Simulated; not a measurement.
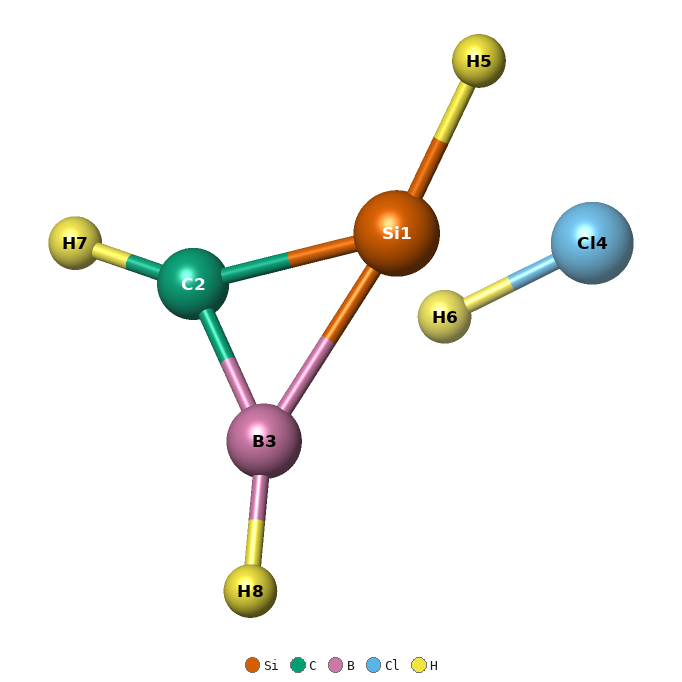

Numbered structure. The geometry was computed by an optimisation with PBE-D4/def2-SVP. No frequency run is at hand to confirm it as a minimum.

List the bonds and their lengths.

```json
{"bond": "Si1–C2", "length (Å)": "1.772"}
{"bond": "Si1–B3", "length (Å)": "1.926"}
{"bond": "Si1–H5", "length (Å)": "1.507"}
{"bond": "C2–B3", "length (Å)": "1.484"}
{"bond": "C2–H7", "length (Å)": "1.102"}
{"bond": "B3–H8", "length (Å)": "1.208"}
{"bond": "Cl4–H6", "length (Å)": "1.303"}
```

Timing: a run of the calculation behind this (8 atoms in its input) took 1.9 min of wall time on 2 threads of Intel Xeon Platinum 8259CL. The host was shared, and the program was a development build.
